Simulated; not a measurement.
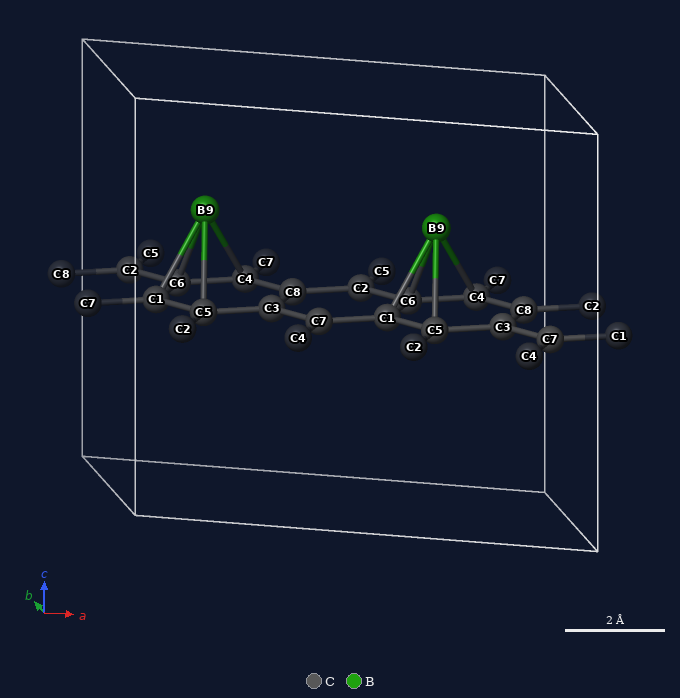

The structure as given in the input (ball-and-stick view of the 2 × 1 repeat of the cell, with the vacuum cut short, seen slightly off an axis; neighbours outside the cell are drawn fainter; atoms are numbered from 1 in the order of the input). An atom can appear more than once, as a periodic image.

**Single-point calculation of BC₈**

- system: BC₈ (slab, 9 atoms in the cell)
- method: DFT, PBE, dispersion d3bj, plane waves, PAW, PAW set soft_1, spin-polarised

Some settings of this run were made unusual or wrong on purpose. Figures and captions count atoms from 1; the log counts them from 0 in places.

### Input
```yaml
crystal:
  lattice:
    - [4.9314011433, 1.0e-10, 0.0]
    - [-2.4657005717, 4.2707186663, 0.0]
    - [0.0, 0.0, 15.5]
  atoms:
    - { symbol: C, position: [0.1666666667, 0.3333333333, 0.2580645161] }
    - { symbol: C, position: [0.1666666667, 0.8333333333, 0.2580645161] }
    - { symbol: C, position: [0.6666666667, 0.3333333333, 0.2580645161] }
    - { symbol: C, position: [0.6666666667, 0.8333333333, 0.2580645161] }
    - { symbol: C, position: [0.3333333333, 0.1666666667, 0.2580645161] }
    - { symbol: C, position: [0.3333333334, 0.6666666667, 0.2580645161] }
    - { symbol: C, position: [0.8333333333, 0.1666666667, 0.2580645161] }
    - { symbol: C, position: [0.8333333333, 0.6666666667, 0.2580645161] }
    - { symbol: B, position: [0.4166666667, 0.5, 0.3721755601], spin: 1.0 }
basis:
  ecutwfc: 420
kpoints:
  mp_grid: { grid: [1, 1, 1] }
hamiltonian:
  xc: pbe
  pseudopotentials: { kind: paw, paw: { folder: soft_1 } }
  dispersion: d3bj
scf:
  occupations: { method: gaussian, width: 0.1 }
  max_iter: 50
output:
  forces: true
  eigenvalues: true
magnetization:
  spin_polarized: true
efield:
  axis: 3
  dipole_correction: true
  ramp_width: 0.04
```

Launched with:
```bash
dft run input.yaml --threads 1 --pin off --max-ram 3072MiB --backend cpu --events-out ev --progress --plain --runs-dir out
```

### Log
```
Engine: dft, x86_64-unknown-linux-gnu
Pseudopotentials: kind: paw
Pseudopotential: C, paw, valence charge 4, recommended cutoff 420 eV (normal), [file]
Pseudopotential: B, paw, valence charge 3, recommended cutoff 420 eV (normal), [file]
Functional definition: PBE
  parameter kappa = 0.804
  parameter beta = 0.06672455060314922
  exchange = pbe_x(kappa = kappa, mu = beta*pi^2/3)
  correlation = pbe_c(beta = beta)
Crystal: 9 atoms, lattice volume = 326.440 Å³
Basis set: ecut = 420 eV, 6429 PW (Γ), exchange–correlation on 72×72×216 points (8 copies of the dense FFT grid, shifted against one another)
Bands: 27, of which v1, the nominal top of the filled ones, is band 18 counted from 1 (17 counted from 0)
Symmetry: 2 space group operations
k-points: 1
Non-local potential: C, projectors of the file, l = 0: 2, l = 1: 2, l = 2: 1
Non-local potential: B, projectors of the file, l = 0: 2, l = 1: 2, l = 2: 1
PAW form: soft (Blöchl's): semilocal exchange-correlation on the pseudo side does not see the compensation charge
PAW one-centre angular grid: C, 110 points (default); XC on 64 Gauss nodes
PAW one-centre angular grid: B, 110 points (default); XC on 64 Gauss nodes
Initial density: superposition of atomic densities (neutral atoms: chi_scale 0, normalization atom)
Starting moments: Σ|m| = 1 μB on 1 of 9 sites
Initial wavefunctions: pseudopotential atomic-orbital guess
Functional: x = pbe(κ = 0.804, μ = 0.2195149727645171), c = pbe(β = 0.06672455060314922)
SCF iter   1: F=—  HF=-2157.154528 eV  |F-HF|=—  |Δ(HF+E_count)|=         —  Δρ=3.62e-2 (↑3.62e-2 ↓3.34e-2)  dr2=1.89e1  dr2_m=9.04e-2  M=0.895 μB ∫|m|=0.897 μB  β_m=0.30  ethr=3.10e-3  p=-0.000 e·Å  D=-2.40e-7 V/Å  ΔV_dip=0.00 eV  dr2_dipole=4.72e-1  V_vac-E_F(+/−)=6.96/6.96 eV  ⟨swp⟩=7.5  Hψ=292  notcnv=0  defer=2
efield: sawtooth ramp at fractional position 0.7951 (placed from the atoms, in the widest stretch of the axis that holds none; the zero of the levels goes with the place), width 0.0400; the density the first Hamiltonian is built on has a dipole p = -0.000 e·Å; the dipole correction subtracts the counter field D = -2.40e-7 V/Å, which shifts the + side's vacuum level by +0.00 eV against the − side's; the planar-averaged density in the ramp window peaks in size at 5.9e-7 e/Å³
preconditioner: auto → LDOS  [metal: Δε(μ)=0.077 eV  Ē_g=13.435 eV  σ=0.100 eV  W_gap=0.41  n_scr=38 (ndim 8)  ℏωp=11.8 eV  f_vac=0.662  D(μ)=13.40/eV (n_scr^D=108)]
spin=Collinear: LDOS preconditioning applied to the charge; magnetization (m = ρ↑ − ρ↓) channel mixes plain (no charge-response kernel on spin).
SCF iter   2: F=—  HF=-2154.713355 eV  |F-HF|=—  |Δ(HF+E_count)|=    2.44e0  Δρ=2.74e-2 (↑2.74e-2 ↓2.49e-2)  dr2=1.19e1  dr2_m=5.45e-2  M=0.982 μB ∫|m|=0.989 μB  β_m=0.30  ethr=3.10e-3  p=-0.050 e·Å  D=-2.78e-2 V/Å  ΔV_dip=0.43 eV  dr2_dipole=3.29e-1  V_vac-E_F(+/−)=6.81/6.38 eV  ⟨swp⟩=3.0  Hψ=112  notcnv=0  defer=6  κ⁻¹=1.0e0(r=1)
preconditioner: auto → Resta (q_TF=auto, 1.880 Å⁻¹)  ε∞=1.8  [insulator: Δε(μ)=0.119 eV  Ē_g=13.143 eV  σ=0.100 eV  W_gap=0.60  n_scr=38 (ndim 8)  ℏωp=11.8 eV  f_vac=0.662  D(μ)=9.40/eV (n_scr^D=64)  ε∞_Penn≈1.8  vacuum switching on, ρ_ref=1.3e-2 e/Å³]
spin=Collinear: Resta preconditioning applied to the charge; magnetization (m = ρ↑ − ρ↓) channel mixes plain (no charge-response kernel on spin).
SCF iter   3: F=—  HF=-2150.097558 eV  |F-HF|=—  |Δ(HF+E_count)|=    4.62e0  Δρ=1.31e-2 (↑1.31e-2 ↓1.29e-2)  dr2=8.81e-1  dr2_m=3.61e-2  M=0.999 μB ∫|m|=1.047 μB  β_m=0.30  ethr=3.10e-3  p=-0.137 e·Å  D=-7.61e-2 V/Å  ΔV_dip=1.18 eV  dr2_dipole=1.15e-4  V_vac-E_F(+/−)=5.66/4.48 eV  ⟨swp⟩=6.0  Hψ=217  notcnv=0  defer=2  κ⁻¹=3.4e-3(r=2)
SCF iter   4: F=—  HF=-2151.020197 eV  |F-HF|=—  |Δ(HF+E_count)|=   9.23e-1  Δρ=5.69e-3 (↑5.67e-3 ↓5.69e-3)  dr2=1.72e-1  dr2_m=2.67e-2  M=1.000 μB ∫|m|=1.059 μB  β_m=0.30  ethr=2.52e-3  p=-0.103 e·Å  D=-5.69e-2 V/Å  ΔV_dip=0.88 eV  dr2_dipole=1.47e-2  V_vac-E_F(+/−)=5.11/4.23 eV  ⟨swp⟩=2.0  Hψ=87  notcnv=0  defer=2  κ⁻¹=1.2e-3(r=3)
SCF iter   5: F=—  HF=-2151.245449 eV  |F-HF|=—  |Δ(HF+E_count)|=   2.25e-1  Δρ=3.58e-3 (↑3.58e-3 ↓3.41e-3)  dr2=5.94e-2  dr2_m=1.61e-2  M=1.000 μB ∫|m|=1.067 μB  β_m=0.30  ethr=4.92e-4  p=-0.151 e·Å  D=-8.37e-2 V/Å  ΔV_dip=1.30 eV  dr2_dipole=3.61e-4  V_vac-E_F(+/−)=5.15/3.85 eV  ⟨swp⟩=2.0  Hψ=90  notcnv=0  defer=2  κ⁻¹=1.2e-3(r=4)
SCF iter   6: F=—  HF=-2151.338459 eV  |F-HF|=—  |Δ(HF+E_count)|=   9.30e-2  Δρ=2.09e-3 (↑1.94e-3 ↓2.09e-3)  dr2=7.59e-3  dr2_m=9.70e-3  M=1.000 μB ∫|m|=1.076 μB  β_m=0.30  ethr=1.70e-4  p=-0.180 e·Å  D=-9.96e-2 V/Å  ΔV_dip=1.54 eV  dr2_dipole=1.90e-4  V_vac-E_F(+/−)=5.09/3.55 eV  ⟨swp⟩=3.0  Hψ=92  notcnv=0  defer=2  κ⁻¹=3.9e-4(r=5)
SCF iter   7: F=—  HF=-2151.358010 eV  |F-HF|=—  |Δ(HF+E_count)|=   1.96e-2  Δρ=1.43e-3 (↑1.39e-3 ↓1.43e-3)  dr2=5.08e-4  dr2_m=5.79e-3  M=1.000 μB ∫|m|=1.084 μB  β_m=1.20  ethr=2.17e-5  p=-0.193 e·Å  D=-1.07e-1 V/Å  ΔV_dip=1.66 eV  dr2_dipole=4.58e-5  V_vac-E_F(+/−)=5.12/3.46 eV  ⟨swp⟩=2.5  Hψ=123  notcnv=0  defer=2
Mixer restart at iter 7: flushing history
spin-set hold released at iteration 7 (site moments contracting): the magnetisation degrees of freedom join the quasi-Newton model from the next iteration; the mixer history was flushed
SCF iter   8: F=—  HF=-2151.374584 eV  |F-HF|=—  |Δ(HF+E_count)|=   1.66e-2  Δρ=2.94e-4 (↑2.87e-4 ↓2.94e-4)  dr2=7.03e-4  dr2_m=1.27e-4  M=1.000 μB ∫|m|=1.119 μB  β_m=1.20  ethr=1.45e-6  p=-0.196 e·Å  D=-1.09e-1 V/Å  ΔV_dip=1.68 eV  dr2_dipole=8.82e-5  V_vac-E_F(+/−)=5.13/3.44 eV  ⟨swp⟩=3.0  Hψ=133  notcnv=0  defer=2  κ⁻¹=1.0e0(r=1)
density mixer auto → broyden: gapped, with many states about μ (density of states about μ 0.96 of a free-electron gas's, 38 screened modes)
SCF iter   9: F=—  HF=-2151.375126 eV  |F-HF|=—  |Δ(HF+E_count)|=   5.42e-4  Δρ=1.57e-4 (↑1.57e-4 ↓1.29e-4)  dr2=2.00e-4  dr2_m=1.06e-5  M=1.000 μB ∫|m|=1.125 μB  β_m=1.20  ethr=1.45e-6  p=-0.200 e·Å  D=-1.11e-1 V/Å  ΔV_dip=1.72 eV  dr2_dipole=7.18e-7  V_vac-E_F(+/−)=5.14/3.43 eV  ⟨swp⟩=2.0  Hψ=73  notcnv=0  defer=2  κ⁻¹=1.0e-1(r=2)
SCF iter  10: F=—  HF=-2151.375325 eV  |F-HF|=—  |Δ(HF+E_count)|=   1.99e-4  Δρ=8.47e-5 (↑8.47e-5 ↓7.94e-5)  dr2=5.70e-5  dr2_m=6.95e-7  M=1.000 μB ∫|m|=1.126 μB  β_m=1.20  ethr=5.70e-7  p=-0.200 e·Å  D=-1.11e-1 V/Å  ΔV_dip=1.72 eV  dr2_dipole=1.94e-7  V_vac-E_F(+/−)=5.15/3.43 eV  ⟨swp⟩=2.0  Hψ=68  notcnv=0  defer=2  κ⁻¹=1.1e-2(r=3)
SCF iter  11: F=—  HF=-2151.375525 eV  |F-HF|=—  |Δ(HF+E_count)|=   1.99e-4  Δρ=3.87e-5 (↑3.84e-5 ↓3.87e-5)  dr2=1.05e-5  dr2_m=2.41e-7  M=1.000 μB ∫|m|=1.127 μB  β_m=1.20  ethr=1.63e-7  p=-0.201 e·Å  D=-1.11e-1 V/Å  ΔV_dip=1.72 eV  dr2_dipole=1.43e-7  V_vac-E_F(+/−)=5.15/3.43 eV  ⟨swp⟩=2.0  Hψ=74  notcnv=0  defer=2  κ⁻¹=5.4e-4(r=4)
SCF iter  12: F=—  HF=-2151.375571 eV  |F-HF|=—  |Δ(HF+E_count)|=   4.66e-5  Δρ=1.44e-5 (↑1.44e-5 ↓1.39e-5)  dr2=1.50e-6  dr2_m=1.03e-7  M=1.000 μB ∫|m|=1.127 μB  β_m=1.20  ethr=2.99e-8  p=-0.201 e·Å  D=-1.11e-1 V/Å  ΔV_dip=1.73 eV  dr2_dipole=1.58e-8  V_vac-E_F(+/−)=5.15/3.43 eV  ⟨swp⟩=2.5  Hψ=96  notcnv=0  defer=2  κ⁻¹=2.5e-4(r=5)
SCF iter  13: F=—  HF=-2151.375578 eV  |F-HF|=—  |Δ(HF+E_count)|=   6.80e-6  Δρ=4.42e-6 (↑4.42e-6 ↓3.85e-6)  dr2=1.20e-7  dr2_m=1.25e-8  M=1.000 μB ∫|m|=1.126 μB  β_m=1.20  ethr=4.28e-9  p=-0.201 e·Å  D=-1.11e-1 V/Å  ΔV_dip=1.73 eV  dr2_dipole=7.38e-12  V_vac-E_F(+/−)=5.15/3.43 eV  ⟨swp⟩=2.5  Hψ=88  notcnv=0  defer=2  κ⁻¹=5.4e-5(r=6)
SCF iter  14: F=—  HF=-2151.375578 eV  |F-HF|=—  |Δ(HF+E_count)|=   6.41e-8  Δρ=2.40e-6 (↑2.34e-6 ↓2.40e-6)  dr2=4.26e-8  dr2_m=4.42e-10  M=1.000 μB ∫|m|=1.126 μB  β_m=1.20  ethr=2.86e-10  p=-0.201 e·Å  D=-1.11e-1 V/Å  ΔV_dip=1.73 eV  dr2_dipole=1.07e-9  V_vac-E_F(+/−)=5.15/3.43 eV  ⟨swp⟩=14.0  Hψ=292  notcnv=0  κ⁻¹=3.5e-6(r=7)
SCF iter  15: F=-2151.375579 eV  HF=-2151.375578 eV  |F-HF|=2.26e-7  |Δ(HF+E_count)|=   4.77e-7  Δρ=9.56e-7 (↑8.40e-7 ↓9.56e-7)  dr2=5.31e-9  dr2_m=3.73e-10  M=1.000 μB ∫|m|=1.126 μB  ethr=1.22e-10  p=-0.201 e·Å  D=-1.11e-1 V/Å  ΔV_dip=1.73 eV  dr2_dipole=4.31e-12  V_vac-E_F(+/−)=5.15/3.43 eV  ⟨swp⟩=8.0  Hψ=213  notcnv=0
SCF 1 converged in 15 iterations: F = -2151.375579 eV  dr2 = 5.31e-9
  greatest PAW one-centre occupation: 0.648 electrons in one spin orbital (limit 2), on the B atom at site 8 (counted from 0), in its partial waves of l = 0
```

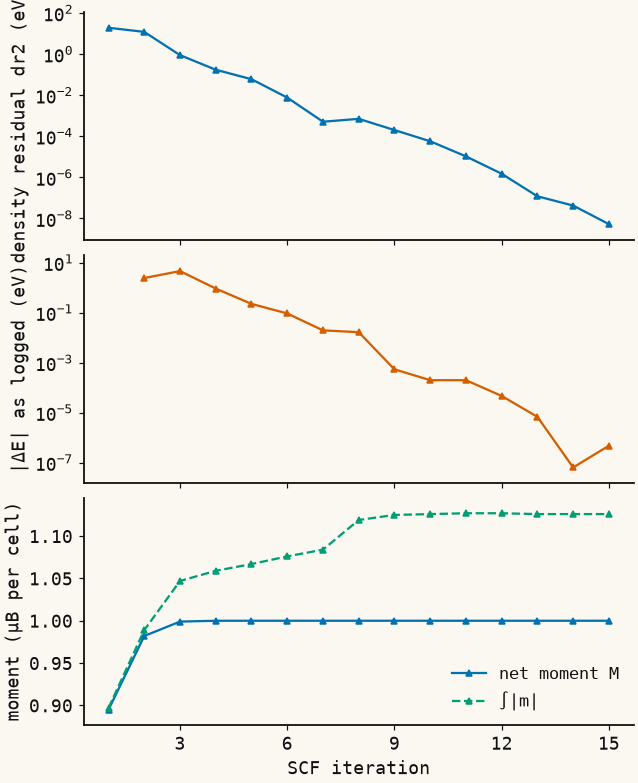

Convergence of the self-consistent field: density residual dr2, size of the energy change and magnetic moment against the SCF iteration. The residual falls almost steadily, with no more than small rises. The net moment goes from 0.9 to 1.0 μB per cell.

```
this state was not tested for a lower state beside it, because the mixer in use, unlike msr1, does not test its closes by its own steps (another_mixer; see scf.mixing.algorithm and scf.lower_state_search)
SCF converged after 15 iterations
Magnetization: 1.0000 μB (18.0000 up, 17.0000 down)
Absolute magnetization: 1.1283 μB (∫|ρ↑−ρ↓|, with the PAW one-centre terms)
Spin contamination: 0.0047 ħ² per cell (⟨S²⟩ above its minimum at these occupations)
Per-site moments (μB) at R_I (Å): [(-0.0011759656184985058, 0.5872238164762594), (0.06679459172766922, 0.5872238165643437), (-0.005248986708801621, 0.5872238165643427), (0.007529093742273796, 0.5872238164762598), (0.007529093742273775, 0.5872238164762594), (-0.001175965618498483, 0.5872238164762598), (0.06679459172766908, 0.5872238165643427), (-0.005248986708801587, 0.5872238165643432), (0.23505677559653262, 0.8564253519869958)]
Free energy (F): -2151.375579 eV
Harris-Foulkes:  -2151.375578 eV  (|F-HF|=2.26e-7)
Internal energy: -2151.375579 eV  (E = F + TS)
E sigma→0 (E₀):  -2151.375579 eV
Fermi energy:    -1.360384 eV
Dipole field:    D = -0.111451 V/Å  (p = -0.201059 e·Å, saw-weighted, corrected)
Work function:   Φ+ = 5.1543 eV   Φ− = 3.4268 eV
Levels:          The Fermi level and band energies are counted from a zero that moves with the ramp; work functions are not
--- Per-component energies (eV) ---
  E_band       = -367.355923
  E_kinetic    = 764.761947
  E_local      = -10777.441039  (includes V_loc(G=0)·N_el)
  E_nonlocal   = 196.341701
  E_hartree    = 5006.984856
  E_xc         = -403.808208
  E_vxc        = -495.024002  (∫ρ·V_xc dr)
  E_paw        = -880.477135  (= ΣΔE_a)
  E_vpaw       = -67.128265  (= ΣTr[D̂ρ^β])
  E_aug_tail   = 0.000141  (compensation charges beyond the density's cutoff)
  E_efield     = 0.011204  (sawtooth field / dipole correction)
  E_vefield    = -2.835910  (∫n·V_field dr)
  E_ewald      = 3943.143087
  E_disp       = -0.892132  (pairwise vdW)
  E_smearing   = -0.000000  (= −TS)
  E_closure    = -0.000000  (closes the sum)
  Σ components = -2151.375579   (vs F -2151.375579, Δ=0.00e0)
--- Forces (eV/Å), atoms counted from 1 ---
  atom   1  C      0.02573107    -0.14754572     0.20872667
  atom   2  C      0.05588385    -0.34291574    -0.32621186
  atom   3  C     -0.06857180    -0.09959031     0.21062725
  atom   4  C     -0.15866994    -0.48070319     0.19910016
  atom   5  C     -0.15866994     0.48070319     0.19910016
  atom   6  C      0.02573107     0.14754572     0.20872667
  atom   7  C      0.05588385     0.34291574    -0.32621186
  atom   8  C     -0.06857180     0.09959031     0.21062725
  atom   9  B      0.29123360     0.00000000    -0.58450405
  max |Σ_I F_I| component: 2.01e-5 eV/Å
--- Band table (eV) ---
  k-point 0 ↑: bands = ["-21.7842", "-16.6987", "-16.5668", "-16.0894", "-15.6571", "-15.3324", "-15.3171", "-10.6695", "-8.6571", "-8.4311", "-8.3956", "-5.8728", "-5.3374", "-5.0635", "-5.0210", "-4.6092", "-4.2903", "-1.7765", "-0.9202", "-0.8737", "1.3020", "1.3962", "1.4917", "2.6637", "3.5215", "3.6370", "5.1725"]
  k-point 0 ↓: bands = ["-21.6959", "-16.6691", "-16.5186", "-15.9340", "-15.4905", "-15.3021", "-15.3004", "-10.4371", "-8.6589", "-8.3775", "-8.3362", "-5.6534", "-5.2350", "-5.0244", "-4.9745", "-4.2701", "-3.9086", "-0.9427", "-0.8876", "-0.8095", "1.4409", "1.6461", "1.7472", "2.9260", "3.6582", "4.0442", "5.1870"]
```

### Outcome

| quantity | value |
| --- | --- |
| outcome | converged |
| electrons treated | 35 |
| free energy | −2151.3756 eV |
| Fermi energy | −1.360 eV |
| gap on the k-point mesh | 0.83 eV |
| net moment of the cell | 1.00 μB |
| integrated absolute moment | 1.13 μB |
| largest force (length of the vector) | 0.653 eV/Å |
| hardware | 1 thread of Intel Xeon @ 2.50GHz (Skylake/Cascade Lake), 32 GiB of memory available, shared host |
| wall time | 7.3 s |
| peak memory | 0.45 GiB |

### What went wrong

This input holds a deliberate fault: one k-point for a small cell (`kpoints.mp_grid.grid`). One point cannot sample the zone of a small cell. The program still converged, but the numbers can't be taken as results for the intended system. The program warns: the state was not tested for a lower one. So coarse a mesh can miss the band edges, so the true gap of this method can be much smaller, or zero.
